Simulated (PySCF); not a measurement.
Input

```
{"job": {"kind": "nmr", "xc": "PBE0", "basis": "pcSseg-1"}, "charge": 0, "multiplicity": 1}
C     -1.559135    -0.411799     2.087786
C     -1.975339     0.016168     0.905541
Si    -0.948196    -0.036493    -0.671721
C     -0.697730     1.784300    -1.255157
O     -0.639633     2.159777    -2.396903
O     -0.562640     2.667012    -0.235968
N      0.614362    -0.756466    -0.448561
Si     1.037272    -2.242219    -1.265394
Si     1.869922     0.029282     0.496528
O      1.287754     1.223141     1.409802
H     -0.568455    -0.813284     2.220790
H     -2.180285    -0.372253     2.969488
H     -2.982989     0.409763     0.827527
H     -1.622918    -0.730884    -1.769938
H     -0.422280     3.567594    -0.581571
H     -0.179347    -3.041727    -1.394180
H      2.018698    -2.926273    -0.426170
H      1.611796    -1.950727    -2.578891
H      2.875096     0.523407    -0.448496
H      2.392910    -0.905804     1.482634
H      0.622218     1.824427     1.072382
```

Launched as:

```sh
OMP_NUM_THREADS=1 python probes_run.py task.json out
```

Geometry: GFN2-xTB.

All numbers below come from PBE0/pcSseg-1, SCF density, gas phase, non-relativistic in PySCF.

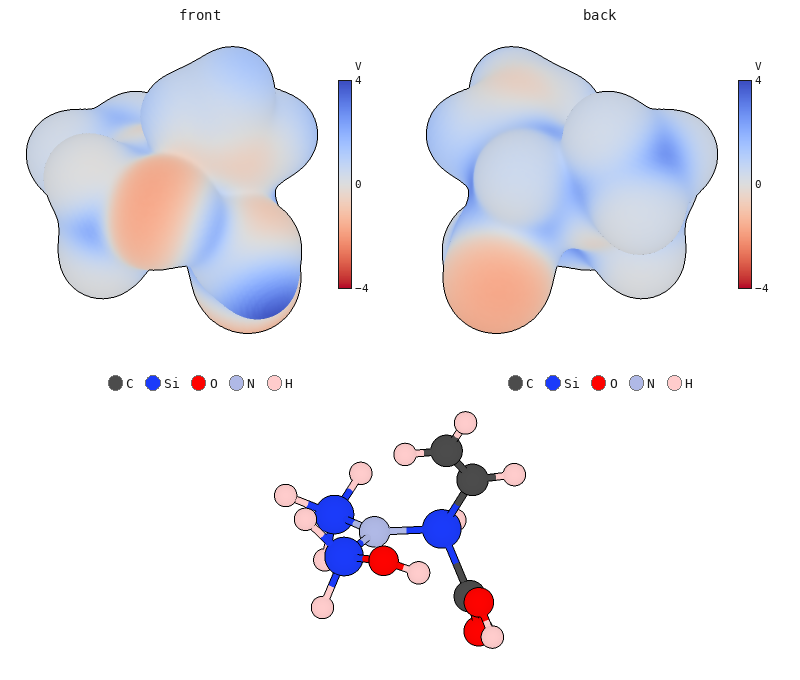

C3H11NO3Si3. The molecular electrostatic potential painted on the density surface at 0.004 e/bohr³, seen from the front and from behind; the colour scale runs from red (negative) to blue (positive). The bare structure is drawn below in the same view.

Q: Which sites attract a positive test charge, and which a negative one?

A: A positive charge is drawn to the negative regions and a negative charge to the positive ones. The most negative region (about −1.6 V, or −37 kcal/mol for a unit charge) lies over O5 and O10, the most positive (about +3.5 V, or +81 kcal/mol for a unit charge) over H15.

Q: How polar is the molecule by this calculation?

A: Its dipole moment is 1.39 D.

The PBE0/pcSseg-1 NMR shielding run behind this (21 atoms in its input) took 2.3 min of wall time on one thread of Arm Neoverse V1, with a peak memory of 1.1 GiB. The host was shared with other jobs.
